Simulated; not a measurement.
CmSe₂: single-point calculation

- system: CmSe₂ (Fm-3m, 3 atoms in the cell)
- method: DFT PBE, scalar-relativistic, plane waves, PAW, spin-polarised

The structure was built on a prototype by a generator; it need not be a known phase. It belongs to a series of runs on one base structure; here: volume 33.360 Å³/atom. Figures and captions count atoms from 1; the log counts them from 0 in places.

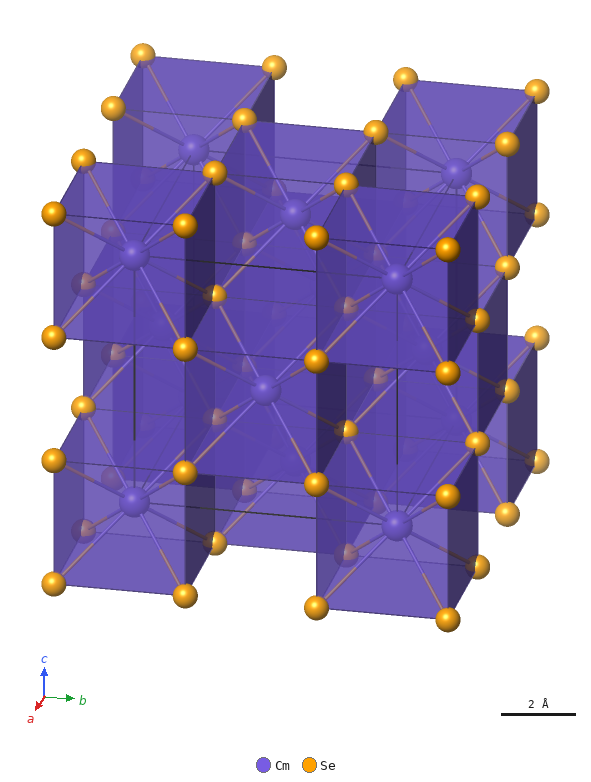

Figure 1. The input geometry (polyhedral view of the cell 4 times as large as that of the calculation, set on its symmetry axes, seen at an oblique angle; polyhedra are completed across the faces of the cell).

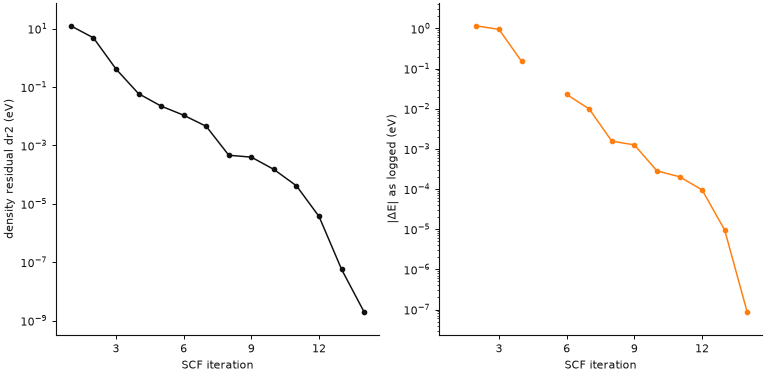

Figure 2. Convergence of the self-consistent field: density residual dr2 and size of the energy change against the SCF iteration. The residual falls at every step.

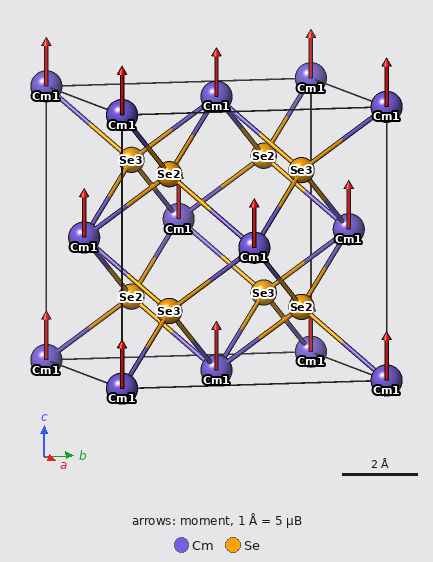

Figure 3. Magnetic moments of the sites as red arrows (ball-and-stick view of the cell 4 times as large as that of the calculation, set on its symmetry axes, seen slightly off an axis; atoms are numbered from 1 in the order of the input); small moments hardly show. The run is collinear, so the axis drawn is arbitrary. Site moments: Cm1 (6.70 μB); Se2, Se3 (−0.32 μB). They are counted near the atoms and needn't add up to the moment of the cell.

The input and output of the run follow.

Input file
```yaml
crystal:
  lattice:
    - [0.0, 3.6849982492, 3.6849982492]
    - [3.6849982492, 0.0, 3.6849982492]
    - [3.6849982492, 3.6849982492, 0.0]
  atoms:
    - { symbol: Cm, position: [0.0, 0.0, 0.0], spin: 7.4 }
    - { symbol: Se, position: [0.25, 0.25, 0.25] }
    - { symbol: Se, position: [0.75, 0.75, 0.75] }
basis:
  ecutwfc: 420
  ecutrho_ratio: 4
kpoints:
  mp_grid: { grid: [4, 4, 4] }
hamiltonian:
  xc: pbe
scf:
  occupations: { method: gaussian, width: 0.05 }
output:
  forces: true
  stress: true
  eigenvalues: true
  populations: true
magnetization:
  spin_polarized: true
```

Command:
```bash
dft run input.yaml --threads 2 --pin off --max-ram 3072MiB --backend cpu --events-out ev --progress --plain --runs-dir out
```

Output
```
Cm: projections on atomic orbitals take those of the free atom [Xe 4f14 5d10] 5f7 6s2 6p6 6d1 7s2, of charge +0.00 (hamiltonian.pseudopotentials.projection_atoms); the dataset's partial waves leave at most 1.5e-4 of an orbital's norm unspanned inside its sphere
Engine: dft, aarch64-unknown-linux-gnu
Pseudopotentials: kind: paw
Pseudopotential: Cm, paw, valence charge 18, recommended cutoff 420 eV (normal), Cm.paw
Pseudopotential: Se, paw, valence charge 16, recommended cutoff 420 eV (normal), Se.paw
Functional definition: PBE
  parameter kappa = 0.804
  parameter beta = 0.06672455060314922
  exchange = pbe_x(kappa = kappa, mu = beta*pi^2/3)
  correlation = pbe_c(beta = beta)
Crystal: 3 atoms, lattice volume = 100.079 Å³
Basis set: ecut = 420 eV, 1917 PW (Γ), exchange–correlation on 72×72×72 points (8 copies of the dense FFT grid, shifted against one another)
Bands: 35, of which v1, the nominal top of the filled ones, is band 25 counted from 1 (24 counted from 0)
Symmetry: 48 space group operations
Space group: Fm-3m (ITA 225), of the structure as read, at distance tolerance 4.6e-5 Å
Magnetic group: BNS 225.116 (UNI 1618), of the structure as read, at distance tolerance 4.6e-5 Å
k-points: 8 of 64
Non-local potential: Cm, projectors of the file, l = 0: 3, l = 1: 2, l = 2: 2, l = 3: 3
Non-local potential: Se, projectors of the file, l = 0: 2, l = 1: 2, l = 2: 3, l = 3: 1
PAW form: soft (Blöchl's): semilocal exchange-correlation on the pseudo side does not see the compensation charge
PAW one-centre angular grid: Cm, 590 points (default); XC on 64 Gauss nodes
PAW one-centre angular grid: Se, 590 points (default); XC on 64 Gauss nodes
Initial density: superposition of atomic densities (chi_scale 0.1, normalization cell, long waves kept (reshape's long-wave potential 0.00 eV rms))
Starting moments: Σ|m| = 7.4 μB on 1 of 3 sites
Initial wavefunctions: pseudopotential atomic-orbital guess
Functional: x = pbe(κ = 0.804, μ = 0.2195149727645171), c = pbe(β = 0.06672455060314922)
SCF iter   1: F=—  HF=-27137.986709 eV  |F-HF|=—  |Δ(HF+E_count)|=         —  Δρ=4.06e-2 (↑4.06e-2 ↓3.81e-2)  dr2=1.24e1  dr2_m=4.07e-2  M=6.510 μB ∫|m|=7.223 μB  β_m=0.30  ethr=3.10e-3  ⟨swp⟩=5.4  Hψ=1895  notcnv=0
Mixer restart at iter 1: flushing history
preconditioner: auto → Kerker (q_TF=auto, 2.430 Å⁻¹)  [metal: Δε(μ)=0.035 eV  Ē_g=6.246 eV  σ=0.050 eV  W_gap=0.37  n_scr=26 (ndim 8)  ℏωp=17.4 eV  f_vac=0.082  D(μ)=9.79/eV (n_scr^D=136)]
spin=Collinear: Kerker preconditioning applied to the charge; magnetization (m = ρ↑ − ρ↓) channel mixes plain (no charge-response kernel on spin).
SCF iter   2: F=—  HF=-27136.829463 eV  |F-HF|=—  |Δ(HF+E_count)|=    1.16e0  Δρ=2.59e-2 (↑2.37e-2 ↓2.59e-2)  dr2=4.84e0  dr2_m=4.22e-2  M=6.197 μB ∫|m|=7.271 μB  β_m=0.50  ethr=3.10e-3  ⟨swp⟩=2.4  Hψ=1037  notcnv=0  defer=58
SCF iter   3: F=—  HF=-27135.879075 eV  |F-HF|=—  |Δ(HF+E_count)|=   9.50e-1  Δρ=7.89e-3 (↑6.70e-3 ↓7.89e-3)  dr2=4.14e-1  dr2_m=4.14e-3  M=6.115 μB ∫|m|=7.278 μB  β_m=0.62  ethr=3.10e-3  ⟨swp⟩=2.9  Hψ=1103  notcnv=0  defer=58
SCF iter   4: F=—  HF=-27135.726587 eV  |F-HF|=—  |Δ(HF+E_count)|=   1.52e-1  Δρ=5.17e-3 (↑2.66e-3 ↓5.17e-3)  dr2=5.92e-2  dr2_m=2.57e-3  M=6.037 μB ∫|m|=7.415 μB  β_m=0.81  ethr=8.27e-4  ⟨swp⟩=2.6  Hψ=872  notcnv=0  defer=61
SCF iter   5: F=—  HF=-27135.816959 eV  |F-HF|=—  |Δ(HF+E_count)|=         —  Δρ=3.42e-3 (↑1.37e-3 ↓3.42e-3)  dr2=2.22e-2  dr2_m=2.04e-3  M=6.060 μB ∫|m|=7.523 μB  β_m=0.81  ethr=1.18e-4  ⟨swp⟩=2.1  Hψ=896  notcnv=0  defer=61
Mixer restart at iter 5: flushing history
SCF iter   6: F=—  HF=-27135.839642 eV  |F-HF|=—  |Δ(HF+E_count)|=   2.27e-2  Δρ=2.34e-3 (↑1.10e-3 ↓2.34e-3)  dr2=1.08e-2  dr2_m=1.93e-3  M=6.087 μB ∫|m|=7.551 μB  β_m=0.90  ethr=4.44e-5  ⟨swp⟩=2.1  Hψ=908  notcnv=0  defer=61
SCF iter   7: F=—  HF=-27135.849493 eV  |F-HF|=—  |Δ(HF+E_count)|=   9.85e-3  Δρ=1.09e-3 (↑5.76e-4 ↓1.09e-3)  dr2=4.50e-3  dr2_m=1.26e-4  M=6.108 μB ∫|m|=7.570 μB  β_m=0.95  ethr=2.16e-5  ⟨swp⟩=2.0  Hψ=1048  notcnv=0  defer=61
SCF iter   8: F=—  HF=-27135.851052 eV  |F-HF|=—  |Δ(HF+E_count)|=   1.56e-3  Δρ=4.14e-4 (↑2.86e-4 ↓4.14e-4)  dr2=4.60e-4  dr2_m=1.24e-5  M=6.119 μB ∫|m|=7.589 μB  β_m=0.98  ethr=9.00e-6  ⟨swp⟩=2.0  Hψ=1074  notcnv=0  defer=61
SCF iter   9: F=—  HF=-27135.852310 eV  |F-HF|=—  |Δ(HF+E_count)|=   1.26e-3  Δρ=2.60e-4 (↑2.09e-4 ↓2.60e-4)  dr2=3.96e-4  dr2_m=1.49e-6  M=6.117 μB ∫|m|=7.581 μB  β_m=0.99  ethr=9.19e-7  ⟨swp⟩=2.0  Hψ=940  notcnv=0  defer=61
SCF iter  10: F=—  HF=-27135.852594 eV  |F-HF|=—  |Δ(HF+E_count)|=   2.84e-4  Δρ=1.30e-4 (↑1.30e-4 ↓1.19e-4)  dr2=1.50e-4  dr2_m=4.34e-6  M=6.116 μB ∫|m|=7.578 μB  β_m=0.99  ethr=7.93e-7  ⟨swp⟩=2.2  Hψ=949  notcnv=0  defer=61
SCF iter  11: F=—  HF=-27135.852797 eV  |F-HF|=—  |Δ(HF+E_count)|=   2.03e-4  Δρ=7.19e-5 (↑6.27e-5 ↓7.19e-5)  dr2=4.12e-5  dr2_m=1.12e-6  M=6.117 μB ∫|m|=7.578 μB  β_m=0.99  ethr=3.00e-7  ⟨swp⟩=2.0  Hψ=698  notcnv=0  defer=61
SCF iter  12: F=—  HF=-27135.852893 eV  |F-HF|=—  |Δ(HF+E_count)|=   9.57e-5  Δρ=2.96e-5 (↑2.00e-5 ↓2.96e-5)  dr2=3.67e-6  dr2_m=3.35e-7  M=6.116 μB ∫|m|=7.579 μB  β_m=1.00  ethr=8.24e-8  ⟨swp⟩=2.0  Hψ=723  notcnv=0  defer=61
SCF iter  13: F=—  HF=-27135.852902 eV  |F-HF|=—  |Δ(HF+E_count)|=   9.60e-6  Δρ=5.29e-6 (↑3.66e-6 ↓5.29e-6)  dr2=5.66e-8  dr2_m=9.85e-9  M=6.116 μB ∫|m|=7.579 μB  β_m=0.92  ethr=7.35e-9  ⟨swp⟩=2.6  Hψ=897  notcnv=0  defer=61
SCF iter  14: F=-27135.852902 eV  HF=-27135.852902 eV  |F-HF|=2.13e-9  |Δ(HF+E_count)|=   8.63e-8  Δρ=7.08e-7 (↑7.08e-7 ↓6.56e-7)  dr2=1.95e-9  dr2_m=8.59e-11  M=6.116 μB ∫|m|=7.579 μB  ethr=1.13e-10  ⟨swp⟩=7.9  Hψ=2462  notcnv=0
SCF 1 converged in 14 iterations: F = -27135.852902 eV  dr2 = 1.95e-9
  greatest PAW one-centre occupation: 1.000 electrons in one spin orbital (limit 2), on the Se atom at site 2 (counted from 0), in its partial waves of l = 2
SCF converged after 14 iterations
Magnetization: 6.1163 μB (28.0581 up, 21.9419 down)
Absolute magnetization: 7.5515 μB (∫|ρ↑−ρ↓|, with the PAW one-centre terms)
Spin contamination: 0.6297 ħ² per cell (⟨S²⟩ above its minimum at these occupations)
Per-site moments (μB) at R_I (Å): [(6.697064786052386, 1.3164121148922063), (-0.3219697003717142, 1.3164121148922066), (-0.3219697003717127, 1.3164121148922063)]
Free energy (F): -27135.852902 eV
Harris-Foulkes:  -27135.852902 eV  (|F-HF|=2.13e-9)
Internal energy: -27135.851435 eV  (E = F + TS)
E sigma→0 (E₀):  -27135.852169 eV
Entropy (-TS):   -0.001468 eV (-0.489 meV/atom)
Fermi energy:    7.017326 eV
--- Per-component energies (eV) ---
  E_band       = -876.840366
  E_kinetic    = 583.678887
  E_local      = -7395.775473  (includes V_loc(G=0)·N_el)
  E_nonlocal   = -402.586132
  E_hartree    = 3383.693606
  E_xc         = -379.701128
  E_vxc        = -382.209245  (∫ρ·V_xc dr)
  E_paw        = -17733.159129  (= ΣΔE_a)
  E_vpaw       = -47.333454  (= ΣTr[D̂ρ^β])
  E_aug_tail   = -0.001128  (compensation charges beyond the density's cutoff)
  E_ewald      = -5192.000937
  E_smearing   = -0.001468  (= −TS)
  E_closure    = -0.000000  (closes the sum)
  Σ components = -27135.852902   (vs F -27135.852902, Δ=0.00e0)
--- Forces (eV/Å), atoms counted from 1 ---
  atom   1  Cm    -0.00000000     0.00000000    -0.00000000
  atom   2  Se    -0.00000000     0.00000000     0.00000000
  atom   3  Se    -0.00000000    -0.00000000    -0.00000000
  max |Σ_I F_I| component: 1.16e-17 eV/Å
--- Stress (GPa, compression-positive) ---
       -7.261777      -0.000000       0.000000
        0.000000      -7.261777       0.000000
       -0.000000      -0.000000      -7.261777
  P = ⅓ Tr σ = -7.2618 GPa (-72.618 kbar)
--- Band table (eV; the first three rows and the last of 16) ---
  k-point 0 ↑: bands = ["-44.4185", "-39.4080", "-39.4080", "-39.4080", "-39.4076", "-39.4076", "-39.4076", "-39.4067", "-39.4067", "-39.4054", "-39.4054", "-14.2880", "-14.2880", "-14.2880", "-4.9232", "-3.5762", "4.4254", "4.4254", "4.4254", "4.5163", "4.5163", "4.5163", "4.5383", "4.5383", "4.5383", "4.6574", "7.5072", "7.5072", "7.5072", "9.6687", "9.6687", "9.8091", "13.3786", "13.3786", "13.3786"]
  k-point 1 ↑: bands = ["-44.4185", "-39.4079", "-39.4079", "-39.4079", "-39.4077", "-39.4077", "-39.4077", "-39.4065", "-39.4065", "-39.4056", "-39.4056", "-14.3071", "-14.2903", "-14.2903", "-4.6714", "-3.7771", "4.3928", "4.3968", "4.3968", "4.4385", "4.4651", "4.4651", "4.5168", "4.8933", "4.8933", "5.3725", "6.1141", "6.8476", "6.8476", "10.1845", "10.1845", "11.3267", "11.6051", "12.7826", "12.7826"]
  k-point 2 ↑: bands = ["-44.4184", "-39.4078", "-39.4078", "-39.4078", "-39.4078", "-39.4078", "-39.4078", "-39.4060", "-39.4060", "-39.4060", "-39.4060", "-14.3258", "-14.2926", "-14.2926", "-4.2931", "-4.0770", "4.3802", "4.3811", "4.3811", "4.5100", "4.5100", "4.5165", "4.5174", "5.0103", "5.1914", "5.1914", "6.1013", "6.3765", "6.3765", "10.1256", "10.1256", "11.0414", "12.8811", "13.0204", "13.0204"]
  k-point 7 ↓: bands = ["-40.6914", "-39.4504", "-39.4503", "-39.4503", "-39.4502", "-39.4502", "-39.4501", "-39.4485", "-39.4485", "-39.4478", "-39.4478", "-11.6571", "-11.6571", "-11.6242", "-4.3900", "-4.3900", "3.7262", "4.3610", "5.6778", "5.6778", "6.8845", "6.9764", "8.3330", "8.3720", "8.3720", "8.4515", "8.4710", "8.4710", "8.9455", "11.0256", "11.2239", "11.9685", "11.9685", "12.9994", "13.6647"]
--- Löwdin populations: 3 sites ---
  site symbol       q [e]    m [muB]
     0     Cm     17.3722     6.8797
     1     Se     16.2787    -0.3861
     2     Se     16.2787    -0.3861
  spilling = 0.001408 (of n_electrons = 50.000000)
```

File populations.tsv
```
# site	symbol	l	j	q_up	q_dn
# orbitals = lowdin
# n_electrons = 50.000000
# spilling = 0.001408
# projection_atom_Cm: [Xe 4f14 5d10] 5f7 6s2 6p6 6d1 7s2
0	Cm	0_6S	-	0.994750	0.996249
0	Cm	0_7S	-	0.293955	0.247196
0	Cm	1_6P	-	2.995053	2.994801
0	Cm	2_6D	-	0.880660	0.750840
0	Cm	3_5F	-	6.961532	0.257133
1	Se	0_4S	-	0.903622	0.906120
1	Se	1_4P	-	2.042726	2.426341
1	Se	2_3D	-	4.999954	4.999940
2	Se	0_4S	-	0.903622	0.906120
2	Se	1_4P	-	2.042726	2.426341
2	Se	2_3D	-	4.999954	4.999940
```

Key numbers

- outcome: converged
- space group (tolerance 0.01 Å): Fm-3m (225)
- electrons treated: 50
- free energy: −27135.8529 eV
- Fermi energy: 7.017 eV
- gap on the k-point mesh: none (metallic)
- net moment of the cell: 6.12 μB
- integrated absolute moment: 7.55 μB
- pressure: −7.26 GPa
- largest force (length of the vector): under 0.001 eV/Å
- hardware: 2 threads of Arm Neoverse V1, 24 GiB of memory available, shared host
- wall time: 3.6 s (CPU time 6.6 s)
- peak memory: 0.42 GiB

The electronic state found may not be the lowest one. Spin–orbit coupling is left out, which matters for Cm. The cell is under a tension of 7.3 GPa at this level, so it is not at its equilibrium volume.
